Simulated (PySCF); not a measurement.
Input file:

```
{"job": {"kind": "nmr", "xc": "PBE0", "basis": "pcSseg-1"}, "charge": 0, "multiplicity": 1}
C      3.503523    -0.782679     0.370555
C      2.312621    -0.695005     0.243900
C      0.904816    -0.627660     0.102164
C      0.187857    -1.843806     0.066124
C     -1.179749    -1.883121    -0.061303
C     -1.823306    -0.654993    -0.155693
N     -3.117356    -0.257242    -0.288894
N     -3.177069     1.083917    -0.333170
N     -2.017935     1.577017    -0.238467
C     -1.106440     0.567796    -0.123547
C      0.282972     0.613983     0.006956
Si     1.221409     2.251596     0.046466
H      4.544801    -0.847197     0.480781
H      0.746323    -2.765284     0.143252
H     -1.724425    -2.814712    -0.086544
H     -3.953429    -0.814836    -0.350502
H      1.922040     2.333919     1.331819
H      0.264254     3.337712    -0.115954
H      2.199289     2.229844    -1.045405
```

Launched as:

```sh
OMP_NUM_THREADS=1 python probes_run.py task.json out
```

Geometry: GFN2-xTB.

Method: PBE0/pcSseg-1, SCF density, gas phase, non-relativistic (PySCF).

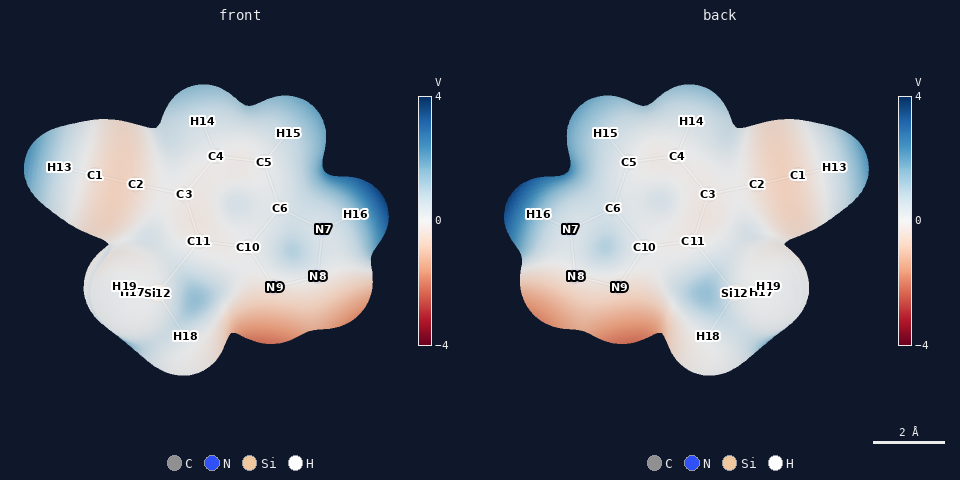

C₈H₇N₃Si (SMILES C#Cc1ccc2[nH]nnc2c1[SiH3]). The electrostatic potential painted on the density surface at 0.004 e/bohr³, seen from the front and from behind; red is negative and blue positive.

**Which sites attract a positive test charge, and which a negative one?**

A positive charge is drawn to the negative regions and a negative charge to the positive ones. The most negative region (about −2.1 V, or −48 kcal/mol for a unit charge) lies over N9, the most positive (about +3.5 V, or +81 kcal/mol for a unit charge) over H16. N9 is a likely acceptor of a hydrogen bond.

**How polar is the molecule by this calculation?**

Its dipole moment is 4.02 D.

The PBE0/pcSseg-1 NMR shielding run behind this (19 atoms in its input) took 2.1 min (wall time) on one thread of Arm Neoverse N1, with a peak memory of 1.1 GiB. The host was shared, so the time is rough.
